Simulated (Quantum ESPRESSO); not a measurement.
# Band structure of SnS

A single layer of SnS with a rectangular cell, 2.8 Å from its lowest to its highest nuclei, a = 4.294 Å and b = 4.084 Å in the plane. The bands below were taken from a PBE calculation by Quantum ESPRESSO (a plane-wave cutoff of 1143 eV). Dots are the computed points. Zero is the top of the valence band.

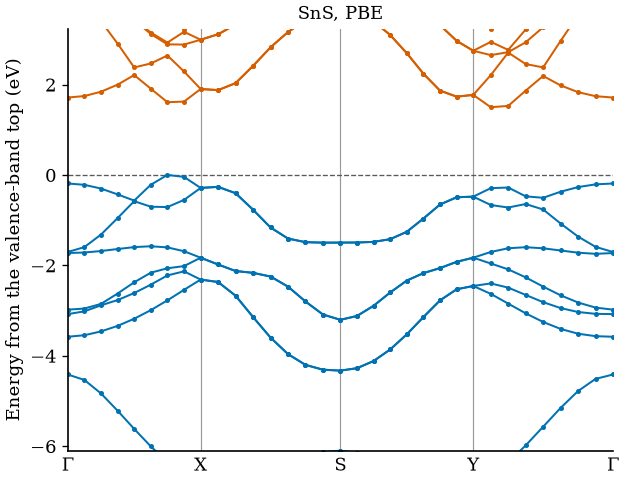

**Where on the path does the valence band peak?** Between X and Γ (about 25 % of the way from X).

**Where is the bottom of the conduction band?** Between Y and Γ (about 13 % of the way from Y).

**Is the gap on this path direct, and how large is it?** Indirect, 1.50 eV; the smallest vertical gap is 1.61 eV.

PBE as a rule gives too small a gap, so the measured one is probably larger. Spin–orbit coupling is left out.

Wall times in the study that this comes from, which may hold more runs than are used here (Quantum ESPRESSO's pw.x, PBE, SnS, 4 atoms, cutoff 84 Ry), all on 8 MPI ranks of Arm Neoverse V1, shared host:

| run | k-mesh | wall time |
| --- | --- | --- |
| SCF | 8×8×1 | 59 s |
| bands at fixed density | – | 18 s |

Each time is that of one step. Some steps read the files of earlier runs, which need not all be listed here.

[This study's Quantum ESPRESSO runs used version 7.5.]
